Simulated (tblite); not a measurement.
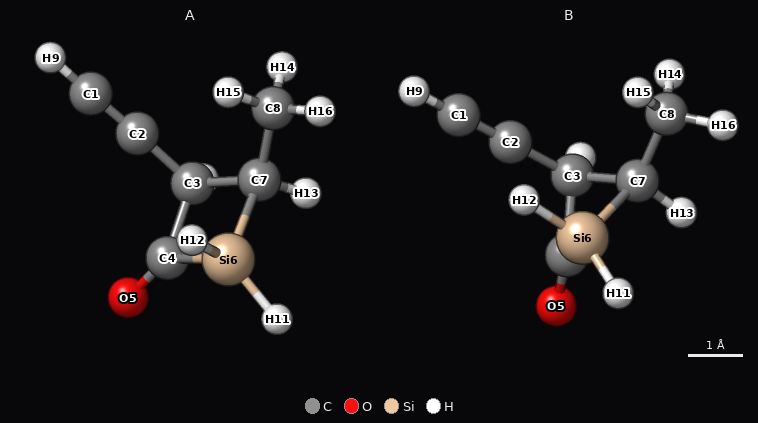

Two geometries of C$_{6}$H$_{8}$OSi, drawn at one scale. One is the start of a relaxation, the other its converged end. The picture is a ball-and-stick view, seen at a tilt.

Method: tblite, GFN2-xTB geometry optimisation, gas phase. 

Question: Which geometry has the lower energy?

Answer: Structure A is the relaxed one. After 93 geometry steps the energy has fallen by 119.1 kJ/mol. An H atom moves most after the best rigid fit: 1.30 Å. By element the largest moves are H 1.30 Å, O 1.02 Å, C 0.65 Å, Si 0.62 Å. Near-neighbour distances that change, for instance: C–Si 2.623 → 3.341 Å, C–Si 1.854 → 1.928 Å, C–C 1.513 → 1.557 Å, C–H 1.130 → 1.088 Å. Among the angles between lasting bonds that change: C–C–C 85.2° → 97.5°, C–Si–C 67.2° → 74.1°, C–C–O 135.3° → 128.5°. Among other motions, torsion angles change about C–C by about 30°, C–C by about 30°, C–Si by about 25°.

Cost: the GFN2-xTB geometry optimisation behind this (16 atoms in its input) took 0.69 s (wall time) on one thread of Arm Neoverse V1, with a peak memory of 0.18 GiB. The host was shared with other jobs, which can slow a run.
